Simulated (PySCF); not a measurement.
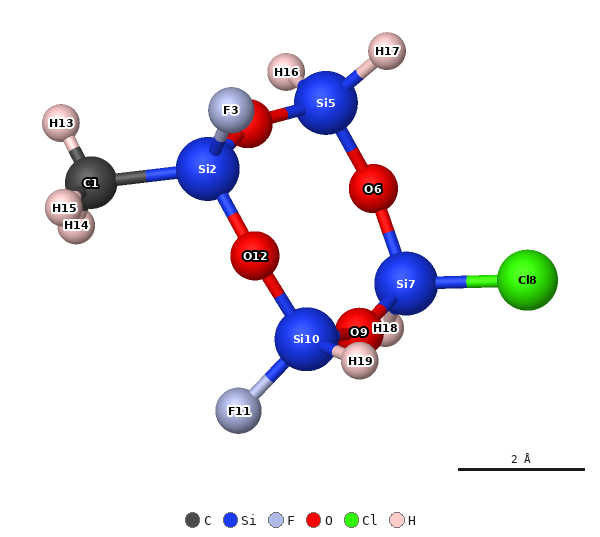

Figure 1. The input geometry (ball-and-stick view, seen at a tilt; atoms are numbered from 1 in the order of the input). Bond lengths as drawn: Cl–Si 1.98 Å, C–H 1.09 Å, C–Si 1.88 Å, F–Si 1.60 to 1.61 Å, H–Si 1.44 to 1.45 Å and O–Si 1.60 to 1.62 Å.

# NMR shielding calculation, with input and output: CH7ClF2O4Si4

CH7ClF2O4Si4, SMILES C[Si@]1(F)O[SiH2]O[Si@@H](Cl)O[Si@H](F)O1, computed with GIAO PBE0/pcSseg-1 NMR shielding, non-relativistic, gas phase (PySCF 2.14.0).

The geometry comes from this level: GFN2-xTB. Figures and captions count atoms from 1; the log counts them from 0 in places.

Input file
```
{"job": {"xc": "PBE0", "basis": "pcSseg-1", "kind": "nmr", "pop": false}, "charge": 0, "multiplicity": 1}
C     -2.959785    -0.734953    -0.411438
Si    -1.468397    -0.285546     0.639494
F     -1.801413    -0.277501     2.212371
O     -0.949302     1.199421     0.300153
Si     0.199945     2.340161     0.241178
O      1.546504     1.761362    -0.456465
Si     2.625289     0.640425    -0.865566
Cl     4.206418     0.840872     0.310488
O      2.055833    -0.858012    -0.659550
Si     1.083867    -1.975342    -0.041615
F      0.686759    -2.885278    -1.294972
O     -0.285005    -1.380817     0.540637
H     -3.750251     0.000756    -0.301473
H     -2.707781    -0.797429    -1.465742
H     -3.359427    -1.698614    -0.110814
H     -0.317904     3.321683    -0.697543
H      0.553657     2.742829     1.593546
H      2.887940     0.787800    -2.279993
H      1.743249    -2.732565     0.987661
```

The first line tells a small driver script what to run in PySCF; the rest is the geometry in Å.

Machine: 1 CPU thread, shared host.

Run as:
```bash
OMP_NUM_THREADS=1 python <driver script> task.json out
```

Log
```
coarse grid: 20064 points
cycle   1  E = -2159.8535990524  dE =  2.043e+00  |g| = 1.528e+00  |ddm| = 4.442e+00
cycle   2  E = -2159.4678941130  dE =  3.857e-01  |g| = 2.141e+00  |ddm| = 2.294e+00
cycle   3  E = -2160.2356945574  dE = -7.678e-01  |g| = 1.355e-01  |ddm| = 1.458e+00
cycle   4  E = -2160.2389972362  dE = -3.303e-03  |g| = 6.072e-02  |ddm| = 1.619e-01
cycle   5  E = -2160.2396545167  dE = -6.573e-04  |g| = 1.476e-02  |ddm| = 4.485e-02
cycle   6  E = -2160.2396867508  dE = -3.223e-05  |g| = 3.724e-03  |ddm| = 1.171e-02
cycle   7  E = -2160.2396892158  dE = -2.465e-06  |g| = 8.325e-04  |ddm| = 3.080e-03
final grid: 176304 points
cycle   8  E = -2160.3585245460  dE = -2.271e-05  |g| = 1.432e-02  |ddm| = 1.839e-02
cycle   9  E = -2160.3584854114  dE =  3.913e-05  |g| = 2.060e-02  |ddm| = 2.017e-02
cycle  10  E = -2160.3585591411  dE = -7.373e-05  |g| = 1.017e-03  |ddm| = 1.241e-02
cycle  11  E = -2160.3585593109  dE = -1.698e-07  |g| = 3.191e-04  |ddm| = 8.317e-04
cycle  12  E = -2160.3585593295  dE = -1.865e-08  |g| = 6.590e-05  |ddm| = 2.261e-04
cycle  13  E = -2160.3585593300  dE = -5.239e-10  |g| = 2.333e-05  |ddm| = 5.006e-05
```

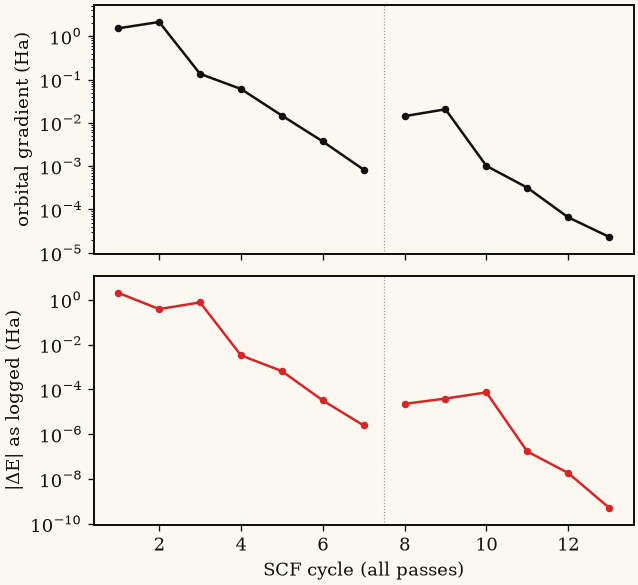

Figure 2. Convergence of the self-consistent field: orbital gradient and size of the energy change against the SCF cycle. The dotted line marks the change from a coarse to the final integration grid. The first 7 cycles use a coarse grid, the final grid takes over at cycle 8, and the field converges after 13 cycles in all.

```
converged SCF energy = -2160.3585593300

GIAO shielding tensors (ppm)
atom      isotropic    diamagn.    paramagn.     s11        s22        s33       span
  0 C      190.329     256.950     -66.621    185.640    186.160    199.186     13.547
  1 Si     410.199     883.790    -473.590    377.678    390.976    461.944     84.266
  2 F      313.254     469.908    -156.654    266.604    284.008    389.149    122.544
  3 O      232.724     405.346    -172.622    170.439    258.203    269.530     99.092
  4 Si     399.976     882.607    -482.631    385.345    398.296    416.288     30.943
  5 O      222.953     404.684    -181.731    161.795    235.943    271.121    109.326
  6 Si     408.047     881.537    -473.491    393.463    401.406    429.271     35.808
  7 Cl     877.610    1147.981    -270.370    785.194    811.734   1035.903    250.710
  8 O      216.490     403.941    -187.451    182.639    197.928    268.905     86.266
  9 Si     430.844     882.978    -452.134    419.930    430.147    442.454     22.524
 10 F      315.739     469.255    -153.516    267.012    279.169    401.037    134.025
 11 O      226.510     404.053    -177.544    189.814    196.379    293.336    103.523
 12 H       31.369      29.243       2.126     26.492     28.467     39.148     12.656
 13 H       31.331      33.946      -2.614     26.734     29.701     37.559     10.825
 14 H       31.377      29.091       2.286     26.666     28.576     38.889     12.223
 15 H       26.782      29.871      -3.088     22.481     24.715     33.151     10.670
 16 H       26.442      30.586      -4.144     22.687     24.657     31.982      9.295
 17 H       26.747      28.546      -1.799     22.951     23.830     33.461     10.510
 18 H       27.302      29.951      -2.649     23.290     24.540     34.076     10.786
```

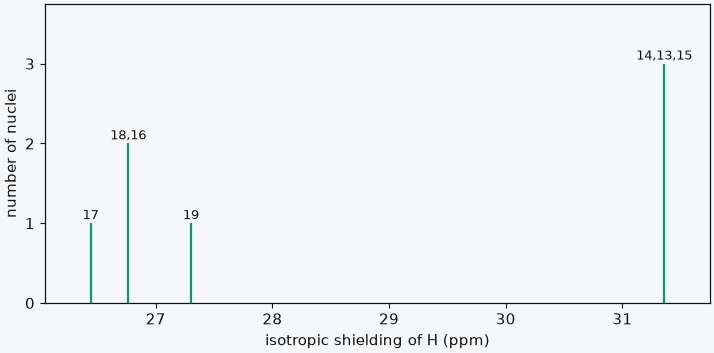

Figure 3. Isotropic shieldings of the hydrogen nuclei in this fixed geometry, labelled by atom number; shielding grows to the right, so chemical shift grows to the left. The least shielded is H17 (26.4 ppm), the most shielded H15 (31.4 ppm).

Summary

| quantity | value |
| --- | --- |
| outcome | converged |
| total energy | −2160.358559 hartree |
| HOMO | −9.11 eV |
| LUMO | 0.63 eV |
| dipole moment | 1.63 D |
| isotropic shielding, C | 190.3 ppm |
| isotropic shielding, Si | 400.0 to 430.8 ppm |
| isotropic shielding, F | 313.3 to 315.7 ppm |
| isotropic shielding, O | 216.5 to 232.7 ppm |
| isotropic shielding, Cl | 877.6 ppm |
| wall time | 79 s |
| peak memory | 1.6 GiB |

Hardware used: one thread of Intel Xeon Platinum 8488C. The machine was shared with other jobs.
